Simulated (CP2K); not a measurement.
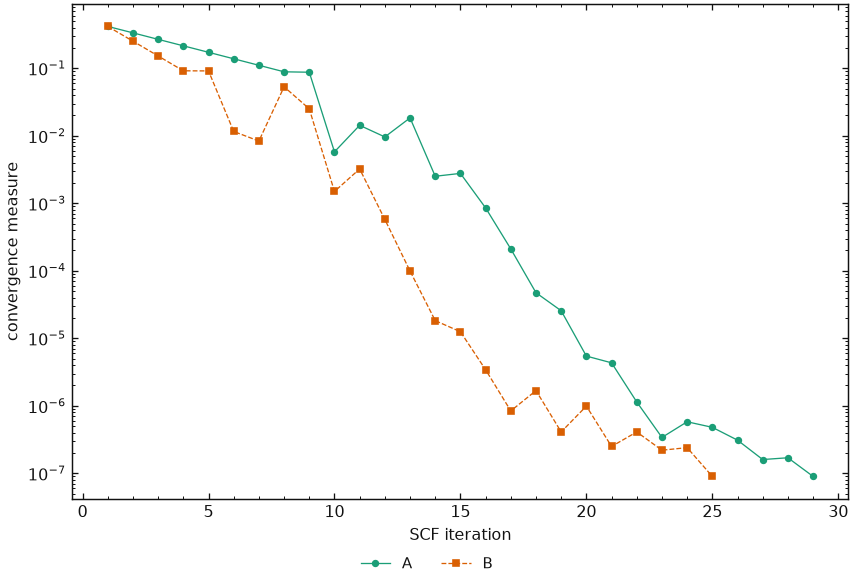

Two SCF runs that differ in one setting.
CH5ClNOSi (SMILES CO[Si](N)Cl), multiplicity 2; CP2K, UHF PDG.

A: alpha set to 0.2 (from 0.4)
B: usual settings

Question: Which runs converged, and in how many iterations?

Answer: Run B converged in 25 iterations. Run A converged in 29 iterations. CP2K mixes the density linearly, with weight alpha, until the error falls below EPS_DIIS, and only then turns to DIIS. That happens at step 5 with the usual settings and at step 9 in the changed run. Both end at the same energy within 1 meV.

Of two timed runs behind this (inputs of 10 atoms), the shorter took 0.3 s of wall time and the longer 0.32 s, on one thread of Arm Neoverse V1. The hosts were shared with other jobs.
